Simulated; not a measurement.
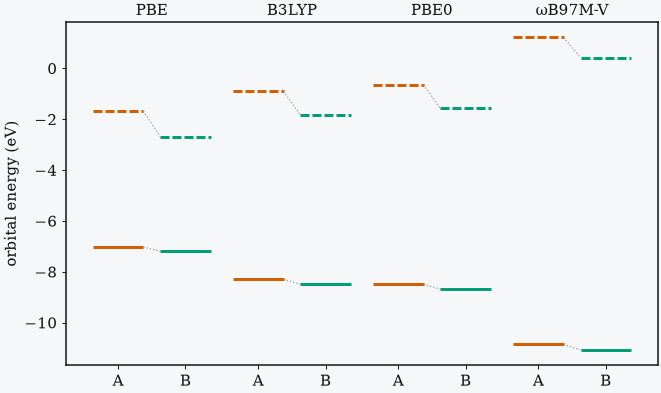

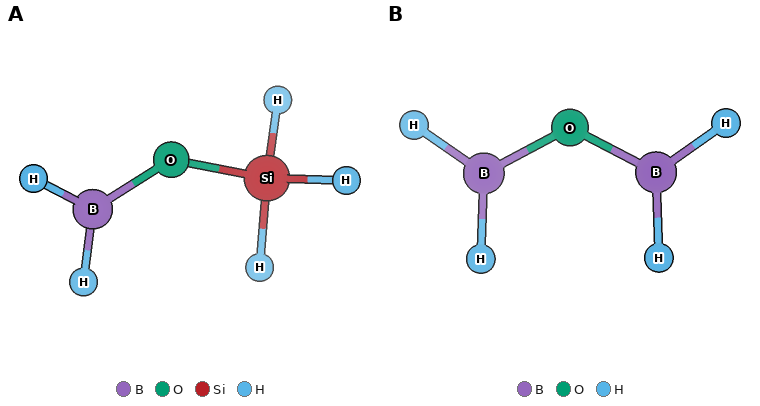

One change: A, BSiH₅O (SMILES BO[SiH3]), becomes B, B₂H₄O (SMILES BOB). SiH₃ on O is replaced by BH₂. HOMO (solid) and LUMO (dashed) computed in def2-TZVPP at PBE0-D4/def2-TZVP geometries, both minima by their frequencies, gas phase. Empty levels above zero depend strongly on the basis.

**What does the change do to HOMO and LUMO?**

PBE: the HOMO falls by 0.16 eV, the LUMO falls by 1.00 eV, and the separation goes from 5.35 to 4.51 eV. B3LYP: the HOMO falls by 0.19 eV, the LUMO falls by 0.92 eV, and the separation goes from 7.39 to 6.66 eV. PBE0: the HOMO falls by 0.19 eV, the LUMO falls by 0.93 eV, and the separation goes from 7.84 to 7.11 eV. ωB97M-V: the HOMO falls by 0.21 eV, the LUMO falls by 0.80 eV, and the separation goes from 12.08 to 11.49 eV.

**Do the functionals agree on the effect?**

They agree on the direction for both levels; the HOMO shift lies between −0.21 and −0.16 eV and the LUMO shift between −1.00 and −0.80 eV, while the separations themselves differ by up to 7.0 eV between functionals.
